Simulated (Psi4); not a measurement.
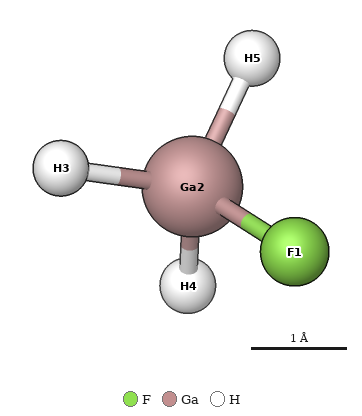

**Figure 1.** The structure as given in the input (ball-and-stick view, seen at a tilt; atoms are numbered from 1 in the order of the input). Sticks mark near contacts.

Single-point calculation, with input and output: GaH3F (charge −1)

System: GaH3F, charge −1.
Method: B97-2/aug-cc-pVTZ, RKS, ZORA (Psi4 1.11).

The geometry comes from this level: GFN2-xTB (4 decimals).

Input file (run_ase.py):
```python
import numpy as np
from ase.calculators.psi4 import Psi4
from ase.io import read

a = read('fgah3.sdf')
calc = Psi4(atoms=a, method='b97-2', basis='aug-cc-pVTZ', memory='1600MB', num_threads=1, charge=-1, multiplicity=1, label='psi4-calc')
calc.psi4.set_options({'relativistic': 'zora'})
a.calc = calc

print(f'energy: {a.get_potential_energy():.6f} eV')
```

File fgah3.sdf:
```

     RDKit          3D

  5  4  0  0  0  0  0  0  0  0999 V2000
   -0.5006   -0.4959    1.5331 F   0  0  0  0  0  0  0  0  0  0  0  0
    0.0294    0.0269   -0.0843 Ga  0  0  0  0  0  4  0  0  0  0  0  0
   -0.8739    1.2297   -0.4738 H   0  0  0  0  0  0  0  0  0  0  0  0
   -0.1773   -1.1961   -1.0215 H   0  0  0  0  0  0  0  0  0  0  0  0
    1.5223    0.4354    0.0466 H   0  0  0  0  0  0  0  0  0  0  0  0
  2  1  1  0
  3  2  1  0
  4  2  1  0
  5  2  1  0
M  CHG  1   2  -1
M  END
$$$$
```

Machine: 1 thread of Intel Xeon (Sapphire Rapids), 64 GiB of memory available, shared host.

Command:
```bash
python run_ase.py
```

The program's output:
```
Relativistic analytic gradients are not implemented yet, re-routing to finite differences.

   => Loading Basis Set <=

    Name: AUG-CC-PVTZ
    Role: ORBITAL
    Keyword: BASIS

         ---------------------------------------------------------
                                   SCF
                              RKS Reference
                        1 Threads,   1525 MiB Core
         ---------------------------------------------------------

  ==> Geometry <==

    Molecular point group: c1
    Full point group: C1

    Geometry (in Angstrom), charge = -1, multiplicity = 1:

       Center              X                  Y                   Z               Mass
    ------------   -----------------  -----------------  -----------------  -----------------
         F           -0.423529095273    -0.417892973702     1.292785516243    18.998403162730
         GA           0.106470904727     0.104907026298    -0.324614483757    68.925573500000
         H           -0.796829095273     1.307707026298    -0.714114483757     1.007825032230
         H           -0.100229095273    -1.118092973702    -1.261814483757     1.007825032230
         H            1.599370904727     0.513407026298    -0.193714483757     1.007825032230

  Running in c1 symmetry.

  Rotational constants: A =      2.50848  B =      0.32085  C =      0.32068 [cm^-1]
  Rotational constants: A =  75202.32571  B =   9618.94310  C =   9613.87091 [MHz]
  Nuclear repulsion =  120.551196081557734

  Charge       = -1
  Multiplicity = 1
  Electrons    = 44
  Nalpha       = 22
  Nbeta        = 22

  ==> Algorithm <==

  SCF Algorithm Type is DF.
  DIIS enabled.
  MOM disabled.
  Fractional occupation disabled.
  Guess Type is SAD.
  Energy threshold   = 1.00e-06
  Density threshold  = 1.00e-06
  Integral threshold = 1.00e-12

  ==> Primary Basis <==

  Basis Set: AUG-CC-PVTZ
    Blend: AUG-CC-PVTZ
    Number of shells: 60
    Number of basis functions: 174
    Number of Cartesian functions: 199
    Spherical Harmonics?: true
    Max angular momentum: 3

  ==> DFT Potential <==

   => LibXC <=

    Version 7.1.2

   => Composite Functional: B97-2 <=

    B97-2 Hyb-GGA Exchange-Correlation Functional

    Deriv               =              1
    GGA                 =           TRUE
    Meta                =          FALSE

    Exchange Hybrid     =           TRUE
    MP2 Hybrid          =          FALSE

   => Exchange-Correlation Functionals <=

    1.0000       Becke 97-2

   => Exact (HF) Exchange <=

    0.2100               HF

   => LibXC Density Thresholds  <==

    XC_HYB_GGA_XC_B97_2:  1.00E-14

   => Molecular Quadrature <=

    Radial Scheme          =       TREUTLER
    Pruning Scheme         =           NONE
    Nuclear Scheme         =       TREUTLER

    Blocking Scheme        =         OCTREE
    BS radius alpha        =              1
    Pruning alpha          =              1
    Radial Points          =             75
    Spherical Points       =            302
    Total Points           =         110845
    Total Blocks           =            900
    Max Points             =            256
    Max Functions          =            174
    Weights Tolerance      =       1.00E-15

   => Loading Basis Set <=

    Name: (AUG-CC-PVTZ AUX)
    Role: JKFIT
    Keyword: DF_BASIS_SCF

  ==> Integral Setup <==

  DFHelper Memory: AOs need 0.119 GiB; user supplied 0.626 GiB.
  SCF_SUBTYPE=INCORE selected. In-core MEM_DF algorithm will be used.
  Using in-core AOs.

  ==> MemDFJK: Density-Fitted J/K Matrices <==

    J tasked:                   Yes
    K tasked:                   Yes
    wK tasked:                   No
    Memory [MiB]:               640
    Algorithm:                 Core
    Schwarz Cutoff:           1E-12
    Mask sparsity (%):       0.0000
    Fitting Condition:        1E-10

   => Auxiliary Basis Set <=

  Basis Set: (AUG-CC-PVTZ AUX)
    Blend: AUG-CC-PVTZ-JKFIT
    Number of shells: 130
    Number of basis functions: 490
    Number of Cartesian functions: 625
    Spherical Harmonics?: true
    Max angular momentum: 4

  Cached 100.0% of DFT collocation blocks in 0.492 [GiB].

 OEINTS: Using relativistic (ZORA) kinetic integrals.

        ____  ____  ___  ___
       /_  / / __ \/ _ \/ _ |
        / /_/ /_/ / , _/ __ |
       /___/\____/_/|_/_/ |_|
      ========================

  ==> ZORA Details <==
    Total number of grid points: 1256387
    Total number of batches: 8528
    Using 1 thread(s)

  Minimum eigenvalue in the overlap matrix is 2.2683997406E-04.
  Reciprocal condition number of the overlap matrix is 2.7745799920E-05.
    Using symmetric orthogonalization.

  ==> Pre-Iterations <==

  SCF Guess: Superposition of Atomic Densities via on-the-fly atomic UHF (no occupation information).

   -------------------------
    Irrep   Nso     Nmo
   -------------------------
     A        174     174
   -------------------------
    Total     174     174
   -------------------------

  ==> Iterations <==

                           Total Energy        Delta E     RMS |[F,P]|

   @DF-RKS iter SAD: -2050.87549229622618   -2.05088e+03   0.00000e+00
   @DF-RKS iter   1: -2052.53841442732846   -1.66292e+00   1.45311e-02 DIIS/ADIIS
   @DF-RKS iter   2: -1992.81228096089944    5.97261e+01   4.66334e-02 DIIS/ADIIS
   @DF-RKS iter   3: -2054.43636528508569   -6.16241e+01   2.40400e-03 DIIS/ADIIS
   @DF-RKS iter   4: -2054.49062655319358   -5.42613e-02   2.14055e-03 DIIS/ADIIS
   @DF-RKS iter   5: -2054.52813310574857   -3.75066e-02   5.72875e-04 DIIS/ADIIS
   @DF-RKS iter   6: -2054.53095218079034   -2.81908e-03   3.67295e-05 DIIS
   @DF-RKS iter   7: -2054.53096904330596   -1.68625e-05   7.47728e-06 DIIS
   @DF-RKS iter   8: -2054.53096975622611   -7.12920e-07   1.27657e-06 DIIS
   @DF-RKS iter   9: -2054.53096978050235   -2.42762e-08   1.48827e-07 DIIS
  Energy and wave function converged.

  ==> Post-Iterations <==

   Electrons on quadrature grid:
      Ntotal   =   44.0000007985 ; deviation = 7.985e-07

    Orbital Energies [Eh]
    ---------------------

    Doubly Occupied:

       1A   -382.069831     2A    -46.990688     3A    -41.017884
       4A    -41.017874     5A    -41.017799     6A    -24.454981
       7A     -5.455090     8A     -3.613421     9A     -3.612193
      10A     -3.612159    11A     -0.908250    12A     -0.589125
      13A     -0.589088    14A     -0.585944    15A     -0.584307
      16A     -0.584254    17A     -0.264903    18A     -0.164657
      19A     -0.164589    20A     -0.157155    21A     -0.075556
      22A     -0.075044

    Virtual:

      23A      0.102674    24A      0.128758    25A      0.128821
      26A      0.132630    27A      0.162224    28A      0.162325
      29A      0.168826    30A      0.206660    31A      0.207313
      32A      0.207441    33A      0.229717    34A      0.235478
      35A      0.235648    36A      0.301551    37A      0.330750
      38A      0.330824    39A      0.342144    40A      0.342361
      41A      0.342680    42A      0.361788    43A      0.384500
      44A      0.384860    45A      0.392964    46A      0.393221
      47A      0.402583    48A      0.432441    49A      0.471506
      50A      0.491340    51A      0.491837    52A      0.496190
      53A      0.496276    54A      0.507914    55A      0.527473
      56A      0.588072    57A      0.588613    58A      0.611737
      59A      0.612346    60A      0.619567    61A      0.632443
      62A      0.633486    63A      0.634236    64A      0.682981
      65A      0.701816    66A      0.701932    67A      0.746696
      68A      0.896089    69A      0.936821    70A      0.938131
      71A      0.984211    72A      0.995247    73A      0.996133
      74A      1.044035    75A      1.044346    76A      1.070488
      77A      1.071051    78A      1.071605    79A      1.089408
      80A      1.128392    81A      1.128731    82A      1.134409
      83A      1.137135    84A      1.137392    85A      1.148870
      86A      1.173454    87A      1.173826    88A      1.174246
      89A      1.211883    90A      1.212346    91A      1.270589
      92A      1.271768    93A      1.309288    94A      1.319375
      95A      1.320071    96A      1.394983    97A      1.396190
      98A      1.396983    99A      1.426403   100A      1.465953
     101A      1.467622   102A      1.540659   103A      1.669813
     104A      1.757049   105A      1.759441   106A      1.825883
     107A      1.828910   108A      1.879909   109A      1.893888
     110A      1.923271   111A      1.925858   112A      2.021620
     113A      2.176117   114A      2.177943   115A      2.355165
     116A      2.682976   117A      2.683713   118A      2.772613
     119A      2.877009   120A      2.877314   121A      2.912955
     122A      2.940284   123A      2.961036   124A      2.961261
     125A      3.074953   126A      3.121385   127A      3.122272
     128A      3.292334   129A      3.311283   130A      3.312524
     131A      3.410109   132A      3.410459   133A      3.683020
     134A      3.925905   135A      3.926873   136A      3.942845
     137A      3.980862   138A      3.985598   139A      3.986935
     140A      4.014764   141A      4.059151   142A      4.062131
     143A      4.140654   144A      4.142718   145A      4.143920
     146A      4.274609   147A      4.275409   148A      4.277374
     149A      4.280000   150A      4.402246   151A      4.404406
     152A      4.448235   153A      4.603268   154A      4.604079
     155A      4.677998   156A      4.916015   157A      4.989421
     158A      4.991803   159A      5.265699   160A      5.266440
     161A      5.601816   162A      8.583478   163A      8.584230
     164A      8.666609   165A      8.666985   166A      8.840925
     167A      8.841187   168A      8.860808   169A      9.059427
     170A      9.059894   171A      9.137676   172A      9.137754
     173A      9.170945   174A     13.146958

    Final Occupation by Irrep:
              A
    DOCC [    22 ]
    NA   [    22 ]
    NB   [    22 ]

  @DF-RKS Final Energy: -2054.53096978050235

   => Energetics <=

    Nuclear Repulsion Energy =            120.5511960815577339
    One-Electron Energy =               -3106.7432900691078430
    Two-Electron Energy =                1001.3799775840934672
    DFT Exchange-Correlation Energy =     -69.7188533770456758
    Empirical Dispersion Energy =           0.0000000000000000
    VV10 Nonlocal Energy =                  0.0000000000000000
    Total Energy =                      -2054.5309697805023461

Computation Completed

Properties will be evaluated at   0.000000,   0.000000,   0.000000 [a0]

Properties computed using the SCF density matrix

 Multipole Moments:

 ------------------------------------------------------------------------------------
     Multipole            Electronic (a.u.)      Nuclear  (a.u.)        Total (a.u.)
 ------------------------------------------------------------------------------------

 L = 1.  Multiply by 2.5417464519 to convert [e a0] to [Debye]
 Dipole X            :         -0.3181243            0.3612191            0.0430948
 Dipole Y            :         -0.3311895            0.3667999            0.0356104
 Dipole Z            :          1.0201432           -1.1293434           -0.1092003
 Magnitude           :                                                    0.1226783

 ------------------------------------------------------------------------------------

	total time  =         50 seconds =       0.83 minutes
```

Standard output:
```
energy: -55906.635318 eV
```

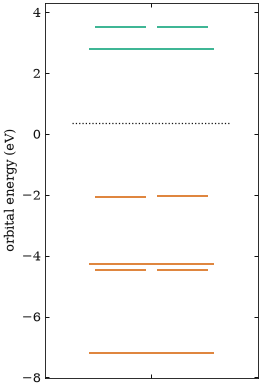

**Figure 2.** Orbital energies near the frontier; the dotted line parts filled from empty levels, and levels within 0.02 eV of each other stand side by side. Highest filled −2.04 eV, lowest empty 2.79 eV, 4.83 eV apart.

Summary:

```csv
quantity,value
outcome,converged
total energy,−2054.530970 hartree
basis functions,174
HOMO,−2.04 eV
LUMO,2.79 eV
wall time,52 s
peak memory,1.4 GiB
```
